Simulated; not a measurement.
Run report: CH6FOSn, nudged elastic band

CH6FOSn, multiplicity 2, computed with UKS PBE-D4/def2-mTZVP.

One setting was made poor on purpose. It belongs to a series of runs on one base structure; here: band between the two ends.

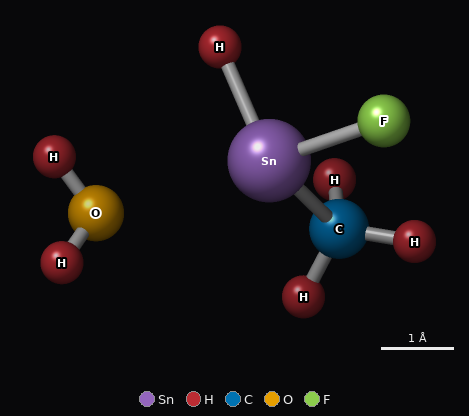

The structure as given in the input (ball-and-stick view, seen at a tilt). Sticks mark near contacts. Bond lengths as drawn: C–H 1.10 Å, C–Sn 2.19 Å, F–Sn 2.01 Å, H–O 0.98 Å and H–Sn 1.77 Å.

### The input
```yaml
crystal:
  periodic: [false, false, false]
  atoms:
    - { symbol: Sn, position_ang: [0.353885, 0.411669, 1.016096] }
    - { symbol: H, position_ang: [-0.806664, -2.608252, 0.316016] }
    - { symbol: C, position_ang: [2.042254, 0.10524, -0.340563] }
    - { symbol: H, position_ang: [2.294532, -0.958717, -0.406846] }
    - { symbol: H, position_ang: [1.760274, 0.478453, -1.334209] }
    - { symbol: H, position_ang: [2.891109, 0.676921, 0.052458] }
    - { symbol: H, position_ang: [-1.048352, 1.122867, 0.212473] }
    - { symbol: O, position_ang: [-0.757353, -1.845014, -0.290476] }
    - { symbol: H, position_ang: [-1.691301, -1.612547, -0.454969] }
    - { symbol: F, position_ang: [0.999015, 1.984779, 2.083722] }
magnetization:
  spin_polarized: true
  initial_magnetization: 1
basis:
  gaussian: { orbitals: def2-mTZVP }
hamiltonian:
  xc: pbe
  dispersion: d4
neb:
  order_check: false
  images: 5
  f_tol: 0.03
  max_iterations: 60
  spring: 50.0
  final_atoms:
    - { symbol: Sn, position_ang: [-0.0297735, -0.09015515, 0.05596536] }
    - { symbol: H, position_ang: [0.09839651, -0.04927297, 2.68834345] }
    - { symbol: C, position_ang: [2.00171487, 0.00851744, -0.71882761] }
    - { symbol: H, position_ang: [2.3769689, -1.0179832, -0.80714285] }
    - { symbol: H, position_ang: [1.97063617, 0.48080746, -1.70972404] }
    - { symbol: H, position_ang: [2.64574495, 0.58771057, -0.04767378] }
    - { symbol: H, position_ang: [-1.09862326, 1.18804177, -0.51857172] }
    - { symbol: O, position_ang: [-0.67470493, -1.81027669, -0.79239984] }
    - { symbol: H, position_ang: [-1.6491574, -1.87103856, -0.80713864] }
    - { symbol: F, position_ang: [0.39619668, 0.32904833, 3.51087169] }
  initial_path:
    images:
      - { positions_ang: [[0.353885, 0.411669, 1.016096], [-0.806664, -2.608252, 0.316016], [2.042254, 0.10524, -0.340563], [2.294532, -0.958717, -0.406846], [1.760274, 0.478453, -1.334209], [2.891109, 0.676921, 0.052458], [-1.048352, 1.122867, 0.212473], [-0.757353, -1.845014, -0.290476], [-1.691301, -1.612547, -0.454969], [0.999015, 1.984779, 2.083722]] }
      - { positions_ang: [[0.23491491, 0.27075218, 0.6751622], [-0.54445192, -1.7378165, 0.87173459], [2.03820848, 0.07645211, -0.46223875], [2.32864447, -0.97985828, -0.54562038], [1.86616729, 0.49906741, -1.45088795], [2.8163379, 0.63593603, 0.04483663], [-0.97952747, 1.21197456, -0.05943909], [-0.80254516, -1.77360808, -0.41216504], [-1.57620906, -1.77459334, -0.26452702], [0.65585954, 1.32709292, 2.45684681]] }
      - { positions_ang: [[0.11594483, 0.12983536, 0.3342284], [-0.28223983, -0.86738101, 1.42745317], [2.03416297, 0.04766423, -0.5839145], [2.36275694, -1.00099957, -0.68439475], [1.97206058, 0.51968182, -1.5675669], [2.7415668, 0.59495105, 0.03721526], [-0.91070293, 1.30108211, -0.33135118], [-0.84773731, -1.70220216, -0.53385409], [-1.46111712, -1.93663968, -0.07408505], [0.31270408, 0.66940683, 2.82997163]] }
      - { positions_ang: [[-0.00302526, -0.01108145, -0.0067054], [-0.02002775, 0.00305449, 1.98317176], [2.03011745, 0.01887634, -0.70559024], [2.3968694, -1.02214085, -0.82316913], [2.07795388, 0.54029623, -1.68424585], [2.6667957, 0.55396608, 0.02959389], [-0.8418784, 1.39018967, -0.60326327], [-0.89292947, -1.63079624, -0.65554313], [-1.34602517, -2.09868602, 0.11635693], [-0.03045139, 0.01172075, 3.20309644]] }
      - { positions_ang: [[-0.01194134, -0.03743935, 0.01418485], [0.01944701, -0.014388, 2.21822899], [2.02064992, 0.01542337, -0.7100027], [2.3902359, -1.02075497, -0.81782704], [2.04218131, 0.52046664, -1.69273858], [2.65977878, 0.56521425, 0.003838], [-0.92746002, 1.32280704, -0.57503276], [-0.82018795, -1.69062305, -0.70116204], [-1.44706925, -2.02280353, -0.19147493], [0.11176464, 0.11749661, 3.30568819]] }
      - { positions_ang: [[-0.02085742, -0.06379725, 0.03507511], [0.05892176, -0.03183049, 2.45328622], [2.0111824, 0.01197041, -0.71441516], [2.3836024, -1.01936908, -0.81248494], [2.00640874, 0.50063705, -1.70123131], [2.65276187, 0.57646241, -0.02191789], [-1.01304164, 1.2554244, -0.54680224], [-0.74744644, -1.75044987, -0.74678094], [-1.54811332, -1.94692105, -0.49930678], [0.25398066, 0.22327247, 3.40827994]] }
      - { positions_ang: [[-0.0297735, -0.09015515, 0.05596536], [0.09839651, -0.04927297, 2.68834345], [2.00171487, 0.00851744, -0.71882761], [2.3769689, -1.0179832, -0.80714285], [1.97063617, 0.48080746, -1.70972404], [2.64574495, 0.58771057, -0.04767378], [-1.09862326, 1.18804177, -0.51857172], [-0.67470493, -1.81027669, -0.79239984], [-1.6491574, -1.87103856, -0.80713864], [0.39619668, 0.32904833, 3.51087169]] }
```

Hardware: 4 threads of Arm Neoverse V2, 24 GiB of memory available, shared host.

Launched with:
```bash
dft run input.yaml --threads 4 --pin off --max-ram 5120MiB --backend cpu --events-out ev --progress --plain --runs-dir out
```

### Log
```
Engine: dft, aarch64-unknown-linux-gnu
Functional definition: PBE
  parameter kappa = 0.804
  parameter beta = 0.06672455060314922
  exchange = pbe_x(kappa = kappa, mu = beta*pi^2/3)
  correlation = pbe_c(beta = beta)
1120 factors; their error is unknown
mean field evaluation 1: about -11708.4954 eV, gradient 6.7e1 eV
mean field evaluation 2: about -11630.9117 eV, gradient 1.5e2 eV
mean field evaluation 4: about -11724.9524 eV, gradient 1.7e1 eV
mean field evaluation 8: about -11726.0161 eV, gradient 1.5e-1 eV
mean field evaluation 16: about -11725.9750 eV, gradient 2.1e-3 eV
mean field -11725.97496810 eV, -430.9216319262 hartree, gradient 4.3e-5 eV, S^2 0.751197; 0 other end points of the search recorded, 0 dependent functions left out
the calculation of the forces begins
reference -11725.97502109 eV, -430.9216338737 hartree; 26, 25 occupied and 90, 91 virtual orbitals, 1120 factors
1120 factors; their error is unknown
mean field evaluation 32: about -11725.3684 eV, gradient 5.5e-2 eV
mean field -11725.36843720 eV, -430.8993423268 hartree, gradient 1.9e-5 eV, S^2 0.751275; 0 other end points of the search recorded, 0 dependent functions left out
[... from here on the field's lines of each further geometry are left out, up to the last ...]
NEB iter   1: max|band force component| = 2.948e1 eV/Å  barrier→ = 4.1656 eV  barrier← = 3.5500 eV  Δτ_max = 0.2000 Å  (302 SCF iters)
NEB iter   2: max|band force component| = 2.760e1 eV/Å  barrier→ = 2.1893 eV  barrier← = 1.5737 eV  Δτ_max = 0.2000 Å  (189 SCF iters)
NEB iter   3: max|band force component| = 2.523e1 eV/Å  barrier→ = 2.1560 eV  barrier← = 1.5404 eV  Δτ_max = 0.1975 Å  (189 SCF iters)
NEB iter   4: max|band force component| = 2.458e1 eV/Å  barrier→ = 3.0361 eV  barrier← = 2.4205 eV  Δτ_max = 0.1949 Å  (187 SCF iters)
NEB iter   5: max|band force component| = 2.440e1 eV/Å  barrier→ = 2.8440 eV  barrier← = 2.2284 eV  Δτ_max = 0.1912 Å  (181 SCF iters)
NEB iter   6: max|band force component| = 2.090e1 eV/Å  barrier→ = 2.9570 eV  barrier← = 2.3414 eV  Δτ_max = 0.1614 Å  (170 SCF iters)
NEB iter   7: max|band force component| = 1.592e1 eV/Å  barrier→ = 2.9332 eV  barrier← = 2.3176 eV  Δτ_max = 0.1857 Å  (172 SCF iters)
NEB iter   8: max|band force component| = 1.126e1 eV/Å  barrier→ = 2.6682 eV  barrier← = 2.0526 eV  Δτ_max = 0.1947 Å  (173 SCF iters)
NEB iter   9: max|band force component| = 5.315e0 eV/Å  barrier→ = 2.2866 eV  barrier← = 1.6710 eV  Δτ_max = 0.2000 Å  (179 SCF iters)
NEB iter  10: max|band force component| = 1.724e0 eV/Å  barrier→ = 1.8732 eV  barrier← = 1.2576 eV  Δτ_max = 0.1992 Å  (175 SCF iters)
NEB iter  11: max|band force component| = 4.546e0 eV/Å  barrier→ = 1.7462 eV  barrier← = 1.1306 eV  Δτ_max = 0.0993 Å  (182 SCF iters)
NEB iter  12: max|band force component| = 5.743e-1 eV/Å  barrier→ = 1.7525 eV  barrier← = 1.1369 eV  Δτ_max = 0.1680 Å  (170 SCF iters)
NEB iter  13: max|band force component| = 3.636e-1 eV/Å  barrier→ = 1.7214 eV  barrier← = 1.1058 eV  CI = image 4  Δτ_max = 0.1425 Å  (169 SCF iters)
NEB iter  14: max|band force component| = 2.829e-1 eV/Å  barrier→ = 1.7246 eV  barrier← = 1.1090 eV  CI = image 4  Δτ_max = 0.0597 Å  (169 SCF iters)
NEB iter  15: max|band force component| = 2.314e-1 eV/Å  barrier→ = 1.7400 eV  barrier← = 1.1244 eV  CI = image 4  Δτ_max = 0.0333 Å  (172 SCF iters)
NEB iter  16: max|band force component| = 1.235e-1 eV/Å  barrier→ = 1.7354 eV  barrier← = 1.1198 eV  CI = image 4  Δτ_max = 0.0481 Å  (171 SCF iters)
NEB iter  17: max|band force component| = 5.955e-2 eV/Å  barrier→ = 1.7322 eV  barrier← = 1.1166 eV  CI = image 4  Δτ_max = 0.0190 Å  (169 SCF iters)
NEB iter  18: max|band force component| = 3.613e-2 eV/Å  barrier→ = 1.7313 eV  barrier← = 1.1157 eV  CI = image 4  Δτ_max = 0.0398 Å  (171 SCF iters)
NEB iter  19: max|band force component| = 5.925e-2 eV/Å  barrier→ = 1.7306 eV  barrier← = 1.1149 eV  CI = image 4  Δτ_max = 0.0199 Å  (171 SCF iters)
NEB iter  20: max|band force component| = 2.658e-2 eV/Å  barrier→ = 1.7302 eV  barrier← = 1.1146 eV  CI = image 4  Δτ_max = 0.0393 Å  (170 SCF iters)
NEB iter  21: max|band force component| = 4.771e-1 eV/Å  barrier→ = 1.7297 eV  barrier← = 1.1141 eV  CI = image 4  Δτ_max = 0.0397 Å  (33 SCF iters)
the calculation of the forces begins
reference -11725.20503907 eV, -430.8933375566 hartree; 26, 25 occupied and 90, 91 virtual orbitals, 1120 factors
1120 factors; their error is unknown
mean field evaluation 992: about -11723.0613 eV, gradient 1.8e1 eV
mean field -11724.24332028 eV, -430.8579950426 hartree, gradient 1.8e-5 eV, S^2 0.753647; 1 other end points of the search recorded, 0 dependent functions left out
the calculation of the forces begins
reference -11724.24337283 eV, -430.8579969741 hartree; 26, 25 occupied and 90, 91 virtual orbitals, 1120 factors
NEB iter  22: max|band force component| = 1.924e-2 eV/Å  barrier→ = 1.7296 eV  barrier← = 1.1140 eV  CI = image 4  Δτ_max = 0.0000 Å  (335 SCF iters)
```

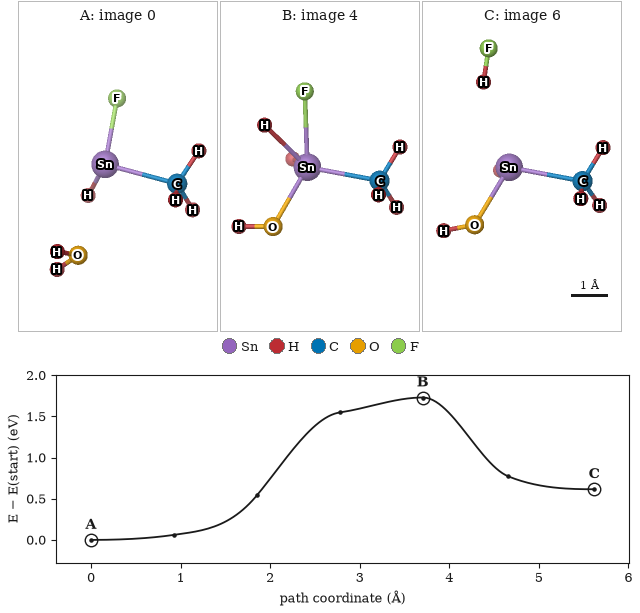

Images of the last band (counted from 0; ball-and-stick, seen at a tilt) above the energy along the path; the line is a cubic interpolation that uses the forces. The highest image is number 4, 1.730 eV above the start and 1.114 eV above the end (the climbing image); the end lies 0.616 eV above the start. The path is 5.62 Å long. The band converged in 22 iterations.

```
Total energy: -11724.40738910 eV, -430.8640244605 hartree
Atom 0 at     0.040778     0.012343     0.219054 Å, force    -0.003109    -0.006947    -0.009310 eV/Å
Atom 1 at    -0.296502    -0.637554     2.049175 Å, force    -0.001427    -0.003713    -0.000738 eV/Å
Atom 2 at     2.021324     0.025943    -0.585226 Å, force    -0.002171    -0.005644     0.006011 eV/Å
Atom 3 at     2.434683    -0.986895    -0.512098 Å, force    -0.003383     0.001889    -0.001864 eV/Å
Atom 4 at     1.996898     0.330642    -1.638737 Å, force     0.003434     0.003786    -0.002761 eV/Å
Atom 5 at     2.640157     0.721047    -0.007064 Å, force     0.001600     0.002475    -0.001695 eV/Å
Atom 6 at    -1.082773     1.290137    -0.077846 Å, force     0.001097     0.001034    -0.000475 eV/Å
Atom 7 at    -0.687724    -1.716366    -0.559291 Å, force     0.000160     0.002037     0.005506 eV/Å
Atom 8 at    -1.616137    -1.871547    -0.298293 Å, force     0.000512     0.000004    -0.001618 eV/Å
Atom 9 at     0.586695     0.587648     2.264028 Å, force     0.003289     0.005079     0.006944 eV/Å
Dipole moment:    -0.089060     0.073288    -0.347984 e Å
this run last wrote the band of iteration 22 to [file]; this run last wrote the band within `neb.f_tol` of iteration 20 to [file]
```

### The last band as extended XYZ (Å, eV, eV/Å)
```
10
Properties=species:S:1:pos:R:3:forces:R:3 image=0 energy=-11726.13694
Sn    0.3539    0.4117    1.0161    0.0003  -0.0010   0.0016
H    -0.8067   -2.6083    0.3160   -0.0014  -0.0004  -0.0011
C     2.0423    0.1052   -0.3406   -0.0037   0.0013  -0.0057
H     2.2945   -0.9587   -0.4068    0.0082  -0.0022   0.0011
H     1.7603    0.4785   -1.3342   -0.0035   0.0001   0.0058
H     2.8911    0.6769    0.0525    0.0055  -0.0016   0.0010
H    -1.0484    1.1229    0.2125   -0.0046   0.0032   0.0024
O    -0.7574   -1.8450   -0.2905    0.0014  -0.0013   0.0000
H    -1.6913   -1.6125   -0.4550   -0.0011   0.0012  -0.0006
F     0.9990    1.9848    2.0837   -0.0011   0.0005  -0.0043
10
Properties=species:S:1:pos:R:3:forces:R:3 image=1 energy=-11726.07565
Sn    0.2776    0.3613    0.7914    0.0158   0.0015   0.0476
H    -0.8392   -2.2733    0.7103   -0.0241  -0.1029  -0.0316
C     2.0797    0.1562   -0.4310   -0.0113   0.0004   0.0145
H     2.4005   -0.8913   -0.4619    0.0059   0.0044   0.0043
H     1.8759    0.5073   -1.4513   -0.0167   0.0068   0.0181
H     2.8588    0.7724    0.0343    0.0143   0.0027  -0.0062
H    -0.9401    1.3629   -0.0068    0.0226  -0.0075   0.0124
O    -0.8116   -1.9660   -0.2185   -0.0290  -0.0138  -0.0242
H    -1.7498   -1.7871   -0.4280   -0.0177  -0.0011  -0.0211
F     0.8858    1.5129    2.3152    0.0401   0.1095  -0.0138
10
Properties=species:S:1:pos:R:3:forces:R:3 image=2 energy=-11725.59570
Sn    0.1900    0.3485    0.5293    0.1268   0.3093   0.2507
H    -0.6903   -1.6892    0.9832   -0.3078  -0.7439  -0.9252
C     2.0744    0.1099   -0.5158    0.0303   0.0813  -0.0013
H     2.3886   -0.9399   -0.4465   -0.0549   0.0541   0.0199
H     2.0047    0.4006   -1.5705   -0.0047   0.0490  -0.0116
H     2.7962    0.7419    0.0131    0.1249   0.0332  -0.0597
H    -1.0416    1.3861   -0.1664    0.1191   0.1954  -0.1225
O    -0.7079   -1.9050   -0.0214   -0.1389  -0.3468   0.6253
H    -1.6493   -1.7835   -0.2702   -0.0825  -0.0602   0.0662
F     0.6727    1.0860    2.3191    0.1877   0.4287   0.1582
10
Properties=species:S:1:pos:R:3:forces:R:3 image=3 energy=-11724.58884
Sn    0.1238    0.1644    0.3973    0.0209   0.0313   0.0397
H    -0.4861   -1.2610    1.5348   -0.0334  -0.0949  -0.0930
C     2.0421    0.0627   -0.5415   -0.0006  -0.0006   0.0137
H     2.4058   -0.9707   -0.4977   -0.0086  -0.0011   0.0008
H     1.9759    0.3776   -1.5900   -0.0091   0.0011   0.0044
H     2.7273    0.7196    0.0059    0.0218  -0.0007  -0.0096
H    -1.1113    1.2771   -0.0575   -0.0051  -0.0025  -0.0053
O    -0.6369   -1.7009   -0.3622    0.0060  -0.0136   0.0325
H    -1.6126   -1.7443   -0.2663   -0.0016   0.0211   0.0278
F     0.6093    0.8309    2.2310    0.0096   0.0598  -0.0110
10
Properties=species:S:1:pos:R:3:forces:R:3 image=4 energy=-11724.40734
Sn    0.0408    0.0123    0.2191   -0.0031  -0.0069  -0.0093
H    -0.2965   -0.6376    2.0492   -0.0014  -0.0037  -0.0007
C     2.0213    0.0259   -0.5852   -0.0022  -0.0056   0.0060
H     2.4347   -0.9869   -0.5121   -0.0034   0.0019  -0.0019
H     1.9969    0.3306   -1.6387    0.0034   0.0038  -0.0028
H     2.6402    0.7210   -0.0071    0.0016   0.0025  -0.0017
H    -1.0828    1.2901   -0.0778    0.0011   0.0010  -0.0005
O    -0.6877   -1.7164   -0.5593    0.0002   0.0020   0.0055
H    -1.6161   -1.8715   -0.2983    0.0005   0.0000  -0.0016
F     0.5867    0.5876    2.2640    0.0033   0.0051   0.0069
10
Properties=species:S:1:pos:R:3:forces:R:3 image=5 energy=-11725.36607
Sn   -0.0373   -0.1030    0.0773   -0.0449  -0.0593  -0.0736
H    -0.0087   -0.2774    2.4262    0.1552   0.1929   0.1985
C     2.0075    0.0161   -0.6280   -0.0223  -0.0248  -0.0278
H     2.4500   -0.9842   -0.5508    0.0084   0.0056  -0.0261
H     2.0273    0.3501   -1.6728    0.0123   0.0094  -0.0236
H     2.5741    0.7150   -0.0009   -0.0316   0.0068  -0.0090
H    -1.0471    1.2928   -0.2728    0.0129  -0.0056  -0.1086
O    -0.7667   -1.7636   -0.8211   -0.0322  -0.0324  -0.1178
H    -1.6849   -1.9196   -0.5276   -0.0303  -0.0321  -0.0951
F     0.5233    0.4292    2.8243   -0.0276  -0.0604   0.2831
10
Properties=species:S:1:pos:R:3:forces:R:3 image=6 energy=-11725.52133
Sn   -0.0298   -0.0902    0.0560   -0.0050  -0.0099   0.0232
H     0.0984   -0.0493    2.6883   -0.0024  -0.0017  -0.0047
C     2.0017    0.0085   -0.7188   -0.0080   0.0029  -0.0150
H     2.3770   -1.0180   -0.8071    0.0016   0.0033   0.0075
H     1.9706    0.4808   -1.7097    0.0053   0.0016   0.0015
H     2.6457    0.5877   -0.0477   -0.0042  -0.0049  -0.0018
H    -1.0986    1.1880   -0.5186    0.0072  -0.0062  -0.0060
O    -0.6747   -1.8103   -0.7924    0.0067   0.0125  -0.0056
H    -1.6492   -1.8710   -0.8071   -0.0039   0.0000   0.0017
F     0.3962    0.3290    3.5109    0.0025   0.0025  -0.0009
```

### Summary

- outcome: converged
- highest image above the start: 1.730 eV
- highest image above the end: 1.114 eV
- wall time: 3.2 min (CPU time 12 min)
- peak memory: 0.23 GiB

### Remarks

A deliberately poor setting: spring. Whether the highest image is a saddle point, and of what order, was not checked.
